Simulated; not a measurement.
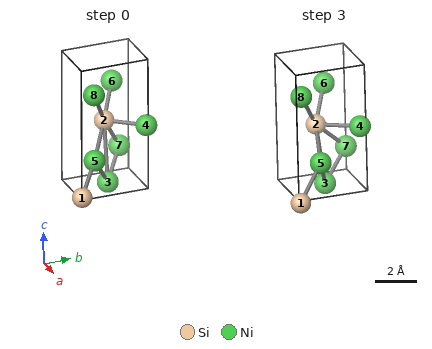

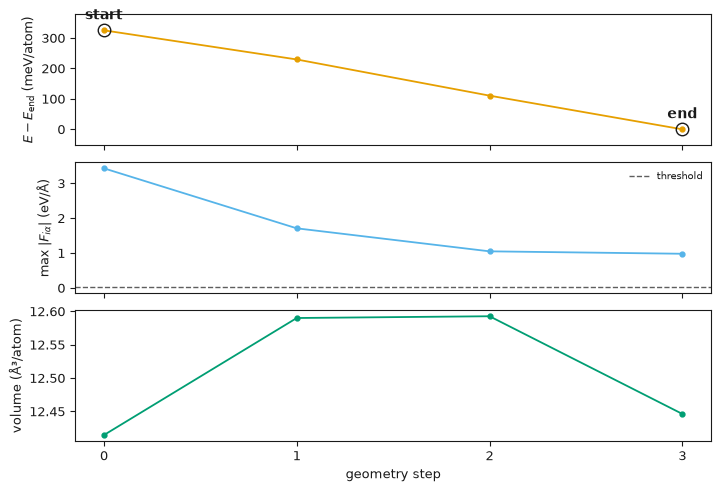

First and last geometry of a relaxation of crystalline SiNi₃ (a generated structure, set up in P1) (coarse preliminary run), with the history of the run. Style: ball-and-stick. Shown: the cell of the calculation, slightly off an axis.

The calculation used DFT PBE, scalar-relativistic, plane waves, PAW. (plane-wave cutoff 420 eV; k-point mesh 6 × 6 × 4; occupations gaussian; smearing width 0.2 eV; no spin polarisation; cell and atoms relaxed; force threshold 0.025 eV/Å; at most 60 steps)

Question: Read the history and describe the run.

Answer: The run was cut off at its time limit before the relaxation converged, so the last structure is only a point on the way. Over 3 geometry steps the energy falls by 325 meV per atom. Largest force component: 3.4 eV/Å at the start, 0.98 eV/Å at the end. The pressure goes from 9.12 to −4.45 GPa. The atom that moves furthest relative to the cell is Ni5 (0.49 Å along [1 1 0]). Largest moves by element: Ni 0.49 Å, Si 0.26 Å. Cell: a 4.003 → 4.009 Å (+0.1 %), b 4.029 → 4.090 Å (+1.5 %), c 6.600 → 6.429 Å (−2.6 %), α 90.1° → 91.7°, β 90.6° → 92.1°, γ 111.1° → 108.9°. Volume +0.3 %. Some distances before and after: Si2–Ni7 3.171 → 2.557 Å, Si2–Ni5 3.023 → 2.465 Å, Si1–Ni8 3.368 → 2.868 Å, Ni6–Ni8 2.007 → 2.401 Å. Among the angles between lasting bonds that change: Ni3–Ni7–Ni4 173.3° → 146.2°, Si1–Ni5–Si2 170.9° → 144.8°, Ni3–Ni5–Ni4 170.6° → 145.3°. The space group stays P1 (No. 1). Cost: 5.7 min on 1 thread of Arm Neoverse V1 (shared host), peak memory 0.61 GiB.

| step | E − E(0), meV/atom | largest force component, eV/Å | pressure, GPa | volume, Å³/atom |
| --- | --- | --- | --- | --- |
| 0 | 0.00 | 3.4313 | 9.12 | 12.415 |
| 1 | -95.79 | 1.7109 | 2.92 | 12.590 |
| 2 | -214.76 | 1.0514 | -2.05 | 12.593 |
| 3 | -325.46 | 0.9818 | -4.45 | 12.446 |
